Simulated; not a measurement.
# NaLi: the potential curve near its minimum

The task, for NaLi: the potential curve near its minimum.

Program: an electronic-structure code. Level of theory: the levels named in each step. These are calculated values, not measurements.

38 further runs of the same task are left out: 38 for a known fault of the program.

### 1 The system as given

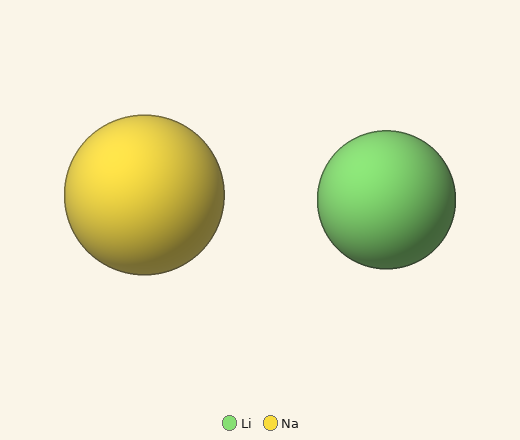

The starting structure, seen from a chosen angle (lithium green, sodium yellow).

As a file:

```xyz
2

Li    0.0000    0.0000    0.0000
Na    0.0000    0.0000    2.5765
```

### 2 Bond length 2.5765 Å, CCSD(T)/def2-QZVPP

Input file input.yaml:

```yaml
crystal:
  periodic: [false, false, false]
  atoms:
    - { symbol: Li, position_ang: [0.0, 0.0, 0.0] }
    - { symbol: Na, position_ang: [0.0, 0.0, 2.5765] }
basis:
  gaussian: { orbitals: def2-QZVPP.json }
correlation:
  method: ccsd_t
```

Run with:

```sh
> dft run input.yaml --threads 2 --pin off --max-ram 5120MiB --backend cpu --events-out ev --progress --plain --runs-dir out
```

The log of the run:

```text
Warning: RAYON_NUM_THREADS=2 ignored (pool sized by the plan → 2); use --threads N
Engine: dft, x86_64-unknown-linux-gnu
Functional definition: HF
  exchange = exact_x
  correlation = 0
558 factors; integrals over basis functions are off by at most 6.7e-4 eV
mean field evaluation 1: about -4606.5208 eV, gradient 2.9e0 eV
mean field evaluation 2: about -4606.5209 eV, gradient 2.9e0 eV
mean field evaluation 4: about -4606.5764 eV, gradient 2.3e-1 eV
mean field evaluation 8: about -4606.5769 eV, gradient 2.5e-6 eV
mean field evaluation 16: about -4606.5769 eV, gradient 3.5e-6 eV
mean field -4606.57687965 eV, -169.2885778773 hartree, gradient 3.5e-6 eV, S^2 0.000000; 0 other end points of the search recorded, 0 dependent functions left out; unrestricted orbitals would lower it
1 core orbitals not correlated: weight in the atoms' cores, before any rotation towards them, 1.000 or more for the frozen orbitals, at most 0.000 for the correlated occupied ones
reference -4606.57687965 eV, -169.2885778773 hartree; 6, 6 occupied and 86, 86 virtual orbitals, 558 factors
second order -6.58179853 eV of doubles, -0.00000000 eV of singles
cycle   1  -6.93998837 eV  change   -3.6e-1 eV  update   7.1e-2
cycle   2  -7.12972709 eV  change   -1.9e-1 eV  update   3.6e-2
cycle   3  -7.12992921 eV  change   -2.0e-4 eV  update   1.1e-2
cycle   4  -7.12440668 eV  change    5.5e-3 eV  update   3.9e-3
cycle   5  -7.12773361 eV  change   -3.3e-3 eV  update   1.4e-3
cycle   6  -7.12817907 eV  change   -4.5e-4 eV  update   5.5e-4
cycle   7  -7.12768325 eV  change    5.0e-4 eV  update   1.8e-4
cycle   8  -7.12769901 eV  change   -1.6e-5 eV  update   6.6e-5
cycle   9  -7.12774567 eV  change   -4.7e-5 eV  update   2.5e-5
cycle  10  -7.12773909 eV  change    6.6e-6 eV  update   7.7e-6
perturbative correction -0.10116366 eV, -0.0037176958 hartree
Total energy: -4613.80578240 eV, -169.5542351534 hartree
```

Wall time 1.6 s (2 threads of Intel Xeon Platinum 8259CL at 2.50GHz (Skylake/Cascade Lake), shared host); peak memory 0.25 GiB.

### 3 Bond length 2.6937 Å, CCSD(T)/def2-QZVPP

Changes to input.yaml since step 2:

```diff
@@ -4,3 +4,3 @@
     - { symbol: Li, position_ang: [0.0, 0.0, 0.0] }
-    - { symbol: Na, position_ang: [0.0, 0.0, 2.5765] }
+    - { symbol: Na, position_ang: [0.0, 0.0, 2.6937] }
 basis:
```

Run with:

```sh
> dft run input.yaml --threads 2 --pin off --max-ram 5120MiB --backend cpu --events-out ev --progress --plain --runs-dir out
```

The log of the run, shortened:

```text
Warning: RAYON_NUM_THREADS=2 ignored (pool sized by the plan → 2); use --threads N
[...]
Functional definition: HF
[...]
558 factors; integrals over basis functions are off by at most 7.1e-4 eV
[...]
mean field -4606.64946708 eV, -169.2912454160 hartree, gradient 3.5e-6 eV, S^2 0.000000; 0 other end points of the search recorded, 0 dependent functions left out; unrestricted orbitals would lower it
1 core orbitals not correlated: weight in the atoms' cores, before any rotation towards them, 1.000 or more for the frozen orbitals, at most 0.000 for the correlated occupied ones
reference -4606.64946708 eV, -169.2912454160 hartree; 6, 6 occupied and 86, 86 virtual orbitals, 558 factors
second order -6.56186437 eV of doubles, -0.00000000 eV of singles
cycle   1  -6.91952488 eV  change   -3.6e-1 eV  update   7.1e-2
[...]
cycle  10  -7.10477412 eV  change    7.3e-6 eV  update   8.0e-6
perturbative correction -0.09983645 eV, -0.0036689218 hartree
Total energy: -4613.85407765 eV, -169.5560099711 hartree
```

Run time: 1.5 s. Hardware: 2 threads of Intel Xeon Platinum 8259CL at 2.50GHz (Skylake/Cascade Lake), shared host; peak memory 0.25 GiB.

### 4 Bond length 2.7961 Å, CCSD(T)/def2-QZVPP

Changes to input.yaml since step 3:

```diff
@@ -4,3 +4,3 @@
     - { symbol: Li, position_ang: [0.0, 0.0, 0.0] }
-    - { symbol: Na, position_ang: [0.0, 0.0, 2.6937] }
+    - { symbol: Na, position_ang: [0.0, 0.0, 2.7961] }
 basis:
```

Run with:

```sh
> dft run input.yaml --threads 2 --pin off --max-ram 5120MiB --backend cpu --events-out ev --progress --plain --runs-dir out
```

The log of the run, shortened:

```text
Warning: RAYON_NUM_THREADS=2 ignored (pool sized by the plan → 2); use --threads N
[...]
Functional definition: HF
[...]
558 factors; integrals over basis functions are off by at most 6.9e-4 eV
[...]
mean field -4606.68970100 eV, -169.2927239852 hartree, gradient 3.7e-6 eV, S^2 0.000000; 0 other end points of the search recorded, 0 dependent functions left out; unrestricted orbitals would lower it
1 core orbitals not correlated: weight in the atoms' cores, before any rotation towards them, 1.000 or more for the frozen orbitals, at most 0.000 for the correlated occupied ones
reference -4606.68970100 eV, -169.2927239852 hartree; 6, 6 occupied and 86, 86 virtual orbitals, 558 factors
second order -6.54620142 eV of doubles, -0.00000000 eV of singles
cycle   1  -6.90326406 eV  change   -3.6e-1 eV  update   7.1e-2
[...]
cycle  10  -7.08694340 eV  change    7.5e-6 eV  update   8.2e-6
perturbative correction -0.09894426 eV, -0.0036361345 hartree
Total energy: -4613.87558866 eV, -169.5568004859 hartree
```

Run time: 1.4 s. Hardware: 2 threads of Intel Xeon Platinum 8259CL at 2.50GHz (Skylake/Cascade Lake), shared host; peak memory 0.25 GiB.

### 5 Bond length 2.8693 Å, CCSD(T)/def2-QZVPP

Changes to input.yaml since step 4:

```diff
@@ -4,3 +4,3 @@
     - { symbol: Li, position_ang: [0.0, 0.0, 0.0] }
-    - { symbol: Na, position_ang: [0.0, 0.0, 2.7961] }
+    - { symbol: Na, position_ang: [0.0, 0.0, 2.8693] }
 basis:
```

Run with:

```sh
> dft run input.yaml --threads 2 --pin off --max-ram 5120MiB --backend cpu --events-out ev --progress --plain --runs-dir out
```

The log of the run, shortened:

```text
Warning: RAYON_NUM_THREADS=2 ignored (pool sized by the plan → 2); use --threads N
[...]
Functional definition: HF
[...]
558 factors; integrals over basis functions are off by at most 6.5e-4 eV
[...]
mean field -4606.70713518 eV, -169.2933646795 hartree, gradient 3.9e-6 eV, S^2 0.000000; 0 other end points of the search recorded, 0 dependent functions left out; unrestricted orbitals would lower it
1 core orbitals not correlated: weight in the atoms' cores, before any rotation towards them, 1.000 or more for the frozen orbitals, at most 0.000 for the correlated occupied ones
reference -4606.70713518 eV, -169.2933646795 hartree; 6, 6 occupied and 86, 86 virtual orbitals, 558 factors
second order -6.53602024 eV of doubles, -0.00000000 eV of singles
cycle   1  -6.89259488 eV  change   -3.6e-1 eV  update   7.1e-2
[...]
cycle  10  -7.07550156 eV  change    7.6e-6 eV  update   8.4e-6
perturbative correction -0.09845566 eV, -0.0036181788 hartree
Total energy: -4613.88109240 eV, -169.5570027448 hartree
```

Run time: 1.4 s. Hardware: 2 threads of Intel Xeon Platinum 8259CL at 2.50GHz (Skylake/Cascade Lake), shared host; peak memory 0.24 GiB.

### 6 Bond length 2.9279 Å, CCSD(T)/def2-QZVPP

Changes to input.yaml since step 5:

```diff
@@ -4,3 +4,3 @@
     - { symbol: Li, position_ang: [0.0, 0.0, 0.0] }
-    - { symbol: Na, position_ang: [0.0, 0.0, 2.8693] }
+    - { symbol: Na, position_ang: [0.0, 0.0, 2.9279] }
 basis:
```

Run with:

```sh
> dft run input.yaml --threads 2 --pin off --max-ram 5120MiB --backend cpu --events-out ev --progress --plain --runs-dir out
```

The log of the run, shortened:

```text
Warning: RAYON_NUM_THREADS=2 ignored (pool sized by the plan → 2); use --threads N
[...]
Functional definition: HF
[...]
558 factors; integrals over basis functions are off by at most 7.0e-4 eV
[...]
mean field -4606.71512063 eV, -169.2936581394 hartree, gradient 4.3e-6 eV, S^2 0.000000; 0 other end points of the search recorded, 0 dependent functions left out; unrestricted orbitals would lower it
1 core orbitals not correlated: weight in the atoms' cores, before any rotation towards them, 1.000 or more for the frozen orbitals, at most 0.000 for the correlated occupied ones
reference -4606.71512063 eV, -169.2936581394 hartree; 6, 6 occupied and 86, 86 virtual orbitals, 558 factors
second order -6.52844570 eV of doubles, -0.00000000 eV of singles
cycle   1  -6.88460395 eV  change   -3.6e-1 eV  update   7.1e-2
[...]
cycle  10  -7.06710243 eV  change    7.7e-6 eV  update   8.4e-6
perturbative correction -0.09815171 eV, -0.0036070088 hartree
Total energy: -4613.88037477 eV, -169.5569763723 hartree
```

Run time: 1.6 s. Hardware: 2 threads of Intel Xeon Platinum 8259CL at 2.50GHz (Skylake/Cascade Lake), shared host; peak memory 0.25 GiB.

### 7 Bond length 3.0011 Å, CCSD(T)/def2-QZVPP

Changes to input.yaml since step 6:

```diff
@@ -4,3 +4,3 @@
     - { symbol: Li, position_ang: [0.0, 0.0, 0.0] }
-    - { symbol: Na, position_ang: [0.0, 0.0, 2.9279] }
+    - { symbol: Na, position_ang: [0.0, 0.0, 3.0011] }
 basis:
```

Run with:

```sh
> dft run input.yaml --threads 2 --pin off --max-ram 5120MiB --backend cpu --events-out ev --progress --plain --runs-dir out
```

The log of the run, shortened:

```text
Warning: RAYON_NUM_THREADS=2 ignored (pool sized by the plan → 2); use --threads N
[...]
Functional definition: HF
[...]
558 factors; integrals over basis functions are off by at most 1.2e-3 eV
[...]
mean field -4606.71846264 eV, -169.2937809561 hartree, gradient 4.9e-6 eV, S^2 0.000000; 0 other end points of the search recorded, 0 dependent functions left out; unrestricted orbitals would lower it
1 core orbitals not correlated: weight in the atoms' cores, before any rotation towards them, 1.000 or more for the frozen orbitals, at most 0.000 for the correlated occupied ones
reference -4606.71846264 eV, -169.2937809561 hartree; 6, 6 occupied and 86, 86 virtual orbitals, 558 factors
second order -6.51964102 eV of doubles, -0.00000000 eV of singles
cycle   1  -6.87525793 eV  change   -3.6e-1 eV  update   7.1e-2
[...]
cycle  10  -7.05751725 eV  change    6.9e-6 eV  update   8.2e-6
perturbative correction -0.09787853 eV, -0.0035969696 hartree
Total energy: -4613.87385842 eV, -169.5567369008 hartree
```

Wall time 1.4 s (2 threads of Intel Xeon Platinum 8259CL at 2.50GHz (Skylake/Cascade Lake), shared host); peak memory 0.25 GiB.

### 8 Bond length 3.0889 Å, CCSD(T)/def2-QZVPP

Changes to input.yaml since step 7:

```diff
@@ -4,3 +4,3 @@
     - { symbol: Li, position_ang: [0.0, 0.0, 0.0] }
-    - { symbol: Na, position_ang: [0.0, 0.0, 3.0011] }
+    - { symbol: Na, position_ang: [0.0, 0.0, 3.0889] }
 basis:
```

Run with:

```sh
> dft run input.yaml --threads 2 --pin off --max-ram 5120MiB --backend cpu --events-out ev --progress --plain --runs-dir out
```

The log of the run, shortened:

```text
Warning: RAYON_NUM_THREADS=2 ignored (pool sized by the plan → 2); use --threads N
[...]
Functional definition: HF
[...]
558 factors; integrals over basis functions are off by at most 1.0e-3 eV
[...]
mean field -4606.71392637 eV, -169.2936142514 hartree, gradient 5.9e-6 eV, S^2 0.000000; 0 other end points of the search recorded, 0 dependent functions left out; unrestricted orbitals would lower it
1 core orbitals not correlated: weight in the atoms' cores, before any rotation towards them, 1.000 or more for the frozen orbitals, at most 0.000 for the correlated occupied ones
reference -4606.71392637 eV, -169.2936142514 hartree; 6, 6 occupied and 86, 86 virtual orbitals, 558 factors
second order -6.50993053 eV of doubles, -0.00000000 eV of singles
cycle   1  -6.86489065 eV  change   -3.5e-1 eV  update   7.1e-2
[...]
cycle  10  -7.04726523 eV  change    5.2e-6 eV  update   7.6e-6
perturbative correction -0.09770346 eV, -0.0035905360 hartree
Total energy: -4613.85889506 eV, -169.5561870077 hartree
```

Wall time 1.4 s (2 threads of Intel Xeon Platinum 8259CL at 2.50GHz (Skylake/Cascade Lake), shared host); peak memory 0.25 GiB.

### 9 Bond length 3.1914 Å, CCSD(T)/def2-QZVPP

Changes to input.yaml since step 8:

```diff
@@ -4,3 +4,3 @@
     - { symbol: Li, position_ang: [0.0, 0.0, 0.0] }
-    - { symbol: Na, position_ang: [0.0, 0.0, 3.0889] }
+    - { symbol: Na, position_ang: [0.0, 0.0, 3.1914] }
 basis:
```

Run with:

```sh
> dft run input.yaml --threads 2 --pin off --max-ram 5120MiB --backend cpu --events-out ev --progress --plain --runs-dir out
```

The log of the run, shortened:

```text
Warning: RAYON_NUM_THREADS=2 ignored (pool sized by the plan → 2); use --threads N
[...]
Functional definition: HF
[...]
558 factors; integrals over basis functions are off by at most 7.7e-4 eV
[...]
mean field -4606.69857391 eV, -169.2930500588 hartree, gradient 7.5e-6 eV, S^2 0.000000; 0 other end points of the search recorded, 0 dependent functions left out; unrestricted orbitals would lower it
1 core orbitals not correlated: weight in the atoms' cores, before any rotation towards them, 1.000 or more for the frozen orbitals, at most 0.000 for the correlated occupied ones
reference -4606.69857391 eV, -169.2930500588 hartree; 6, 6 occupied and 86, 86 virtual orbitals, 558 factors
second order -6.49959278 eV of doubles, -0.00000000 eV of singles
cycle   1  -6.85380093 eV  change   -3.5e-1 eV  update   7.2e-2
[...]
cycle  10  -7.03689692 eV  change    7.6e-6 eV  update   9.9e-6
perturbative correction -0.09770729 eV, -0.0035906767 hartree
Total energy: -4613.83317812 eV, -169.5552419276 hartree
```

Wall time 1.4 s (2 threads of Intel Xeon Platinum 8259CL at 2.50GHz (Skylake/Cascade Lake), shared host); peak memory 0.25 GiB.

### 10 Bond length 3.3378 Å, CCSD(T)/def2-QZVPP

Changes to input.yaml since step 9:

```diff
@@ -4,3 +4,3 @@
     - { symbol: Li, position_ang: [0.0, 0.0, 0.0] }
-    - { symbol: Na, position_ang: [0.0, 0.0, 3.1914] }
+    - { symbol: Na, position_ang: [0.0, 0.0, 3.3378] }
 basis:
```

Run with:

```sh
> dft run input.yaml --threads 2 --pin off --max-ram 5120MiB --backend cpu --events-out ev --progress --plain --runs-dir out
```

The log of the run, shortened:

```text
Warning: RAYON_NUM_THREADS=2 ignored (pool sized by the plan → 2); use --threads N
[...]
Functional definition: HF
[...]
558 factors; integrals over basis functions are off by at most 1.0e-3 eV
[...]
mean field -4606.66142261 eV, -169.2916847736 hartree, gradient 8.9e-7 eV, S^2 0.000000; 0 other end points of the search recorded, 0 dependent functions left out; unrestricted orbitals would lower it
1 core orbitals not correlated: weight in the atoms' cores, before any rotation towards them, 1.000 or more for the frozen orbitals, at most 0.000 for the correlated occupied ones
reference -4606.66142261 eV, -169.2916847736 hartree; 6, 6 occupied and 86, 86 virtual orbitals, 558 factors
second order -6.48638082 eV of doubles, -0.00000000 eV of singles
cycle   1  -6.83959879 eV  change   -3.5e-1 eV  update   7.3e-2
[...]
cycle  11  -7.02488507 eV  change    1.7e-6 eV  update   5.3e-6
perturbative correction -0.09810289 eV, -0.0036052146 hartree
Total energy: -4613.78441057 eV, -169.5534497529 hartree
```

Wall time 1.8 s (2 threads of Intel Xeon Platinum 8259CL at 2.50GHz (Skylake/Cascade Lake), shared host); peak memory 0.25 GiB.

### 11 The curves

Energy above each level's lowest point, in eV:

```tsv
bond length (Å)	CCSD(T)/def2-QZVPP
2.5765	0.0753
2.6937	0.0270
2.7961	0.0055
2.8693	0.0000
2.9279	0.0007
3.0011	0.0072
3.0889	0.0222
3.1914	0.0479
3.3378	0.0967
```

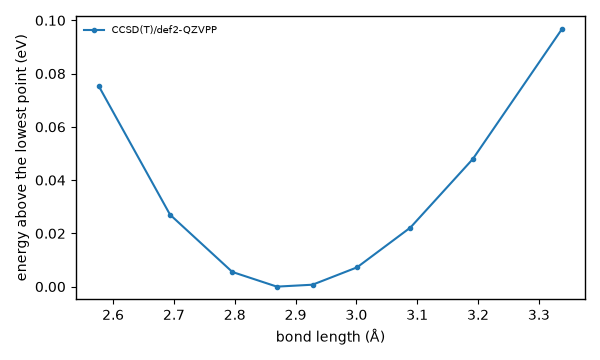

The curves; lines join the points.

From a polynomial through each level's points:

```tsv
level	re (Å)	ωe (cm⁻¹)	CPU time of the points
CCSD(T)/def2-QZVPP	2.8886	254	24 s
```

### 12 Outcome

| quantity | value |
| --- | --- |
| re, CCSD(T)/def2-QZVPP | 2.8886 Å |
| ωe, CCSD(T)/def2-QZVPP | 254 cm⁻¹ |

The table above holds the result.
